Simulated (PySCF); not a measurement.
NMR shielding calculation of C3H5F3O

C3H5F3O, computed with GIAO wB97X-D/pcSseg-1 NMR shielding, non-relativistic, IEF-PCM chloroform (PySCF 2.14.0).

The geometry comes from this level: PBE0-D3(BJ)/def2-SVP. Figures and captions count atoms from 1; the log counts them from 0 in places.

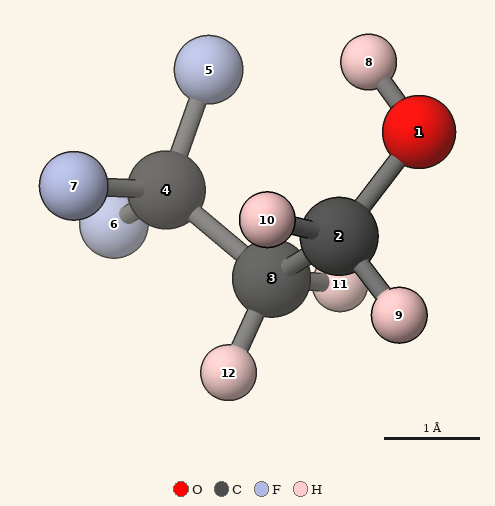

Fig. 1: The structure (ball-and-stick view, seen at a tilt; atoms are numbered from 1 in the order of the input). Bond lengths as drawn: C–C 1.50 to 1.52 Å, C–F 1.33 to 1.35 Å, C–H 1.10 to 1.11 Å, C–O 1.40 Å and H–O 0.96 Å.

## Input
```
{"job": {"xc": "wB97X-D", "basis": "pcSseg-1", "solvent": "chloroform", "kind": "nmr", "pop": true}, "charge": 0, "multiplicity": 1}
O      1.801225     0.715752    -0.373170
C      1.140547    -0.462699    -0.022206
C     -0.314845    -0.500572    -0.475276
C     -1.213393     0.385792     0.341489
F     -0.776142     1.662733     0.346269
F     -2.461198     0.401396    -0.123618
F     -1.263598    -0.004633     1.619589
H      1.336536     1.454742     0.033423
H      1.677571    -1.286780    -0.515021
H      1.183298    -0.663087     1.067258
H     -0.387575    -0.182962    -1.526102
H     -0.721227    -1.520369    -0.398662
```

The first line tells a small driver script what to run in PySCF; the rest is the geometry in Å.

Run on 1 CPU thread, shared host.

Launched with:
```bash
OMP_NUM_THREADS=1 python <driver script> task.json out
```

## Log
```
coarse grid: 10704 points
cycle   1  E = -491.6400781993  dE =  1.180e+00  |g| = 1.085e+00  |ddm| = 2.845e+00
cycle   2  E = -491.6187738859  dE =  2.130e-02  |g| = 1.228e+00  |ddm| = 1.121e+00
cycle   3  E = -491.8437409963  dE = -2.250e-01  |g| = 5.505e-02  |ddm| = 5.816e-01
cycle   4  E = -491.8442446207  dE = -5.036e-04  |g| = 2.250e-02  |ddm| = 4.434e-02
cycle   5  E = -491.8443464048  dE = -1.018e-04  |g| = 4.178e-03  |ddm| = 1.882e-02
cycle   6  E = -491.8443506524  dE = -4.248e-06  |g| = 1.193e-03  |ddm| = 4.122e-03
final grid: 106504 points
cycle   7  E = -491.9129379585  dE = -1.816e-04  |g| = 7.923e-03  |ddm| = 3.493e-02
cycle   8  E = -491.9129404340  dE = -2.475e-06  |g| = 7.486e-03  |ddm| = 8.434e-03
cycle   9  E = -491.9129476227  dE = -7.189e-06  |g| = 6.756e-04  |ddm| = 3.395e-03
cycle  10  E = -491.9129477195  dE = -9.679e-08  |g| = 3.169e-04  |ddm| = 8.948e-04
cycle  11  E = -491.9129477416  dE = -2.205e-08  |g| = 3.742e-05  |ddm| = 3.200e-04
cycle  12  E = -491.9129477422  dE = -5.829e-10  |g| = 1.926e-05  |ddm| = 9.301e-05
```

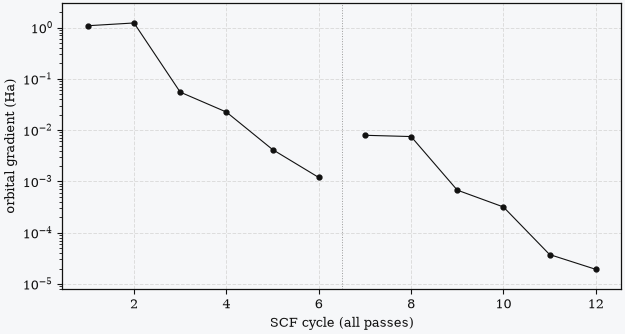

Fig. 2: Convergence of the self-consistent field: orbital gradient against the SCF cycle. The dotted line marks the change from a coarse to the final integration grid. The first 6 cycles use a coarse grid, the final grid takes over at cycle 7, and the field converges after 12 cycles in all.

```
converged SCF energy = -491.9129477422

GIAO shielding tensors (ppm)
atom      isotropic    diamagn.    paramagn.     s11        s22        s33       span
  0 O      304.641     390.767     -86.126    287.257    298.128    328.539     41.282
  1 C      126.434     243.200    -116.765    100.018    113.080    166.205     66.187
  2 C      144.889     251.584    -106.695    137.896    139.576    157.196     19.300
  3 C       50.822     242.865    -192.043     45.702     47.918     58.848     13.146
  4 F      262.523     476.542    -214.019    174.194    266.084    347.292    173.098
  5 F      255.704     472.021    -216.317    170.817    255.566    340.727    169.910
  6 F      267.569     474.869    -207.300    176.336    278.216    348.156    171.821
  7 H       29.917      32.745      -2.828     19.532     29.322     40.895     21.363
  8 H       27.666      28.178      -0.512     22.671     27.238     33.088     10.417
  9 H       27.333      29.431      -2.098     22.980     27.389     31.629      8.649
 10 H       29.038      29.811      -0.773     25.469     28.086     33.560      8.091
 11 H       29.320      29.628      -0.308     25.145     28.303     34.511      9.366
```

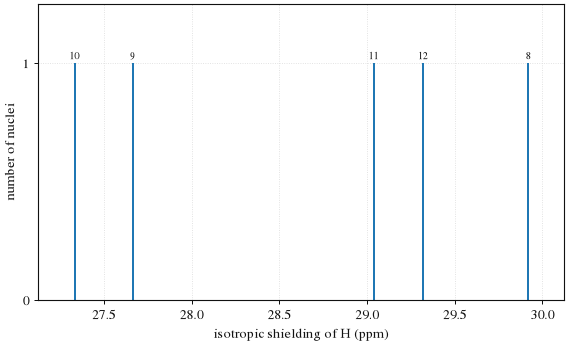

Fig. 3: Isotropic shieldings of the hydrogen nuclei in this fixed geometry, labelled by atom number; shielding grows to the right, so chemical shift grows to the left. The least shielded is H10 (27.3 ppm), the most shielded H8 (29.9 ppm).

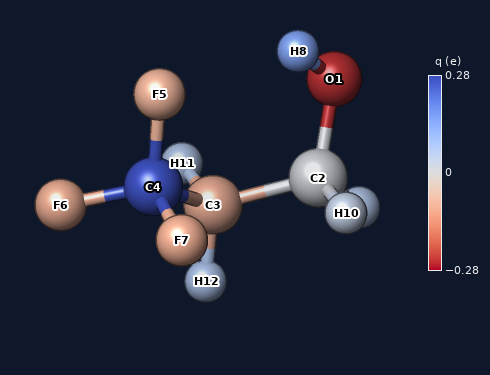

Fig. 4: Hirshfeld charges, as the colour of each atom (ball-and-stick view, seen at a tilt; atoms are numbered from 1 in the order of the input). By element: O −0.25, C −0.10 to +0.27, F −0.10 to −0.09 and H +0.03 to +0.15 e.

## Key numbers

- outcome: converged
- total energy: −491.912948 hartree
- HOMO: −10.09 eV
- LUMO: 3.55 eV
- dipole moment: 1.71 D
- isotropic shielding, O: 304.6 ppm
- isotropic shielding, C: 50.8 to 144.9 ppm
- isotropic shielding, F: 255.7 to 267.6 ppm
- isotropic shielding, H: 27.3 to 29.9 ppm
- wall time: 14 s
- peak memory: 0.81 GiB

Hardware: one thread of Intel Xeon 6975P-C. The machine was shared with other jobs.
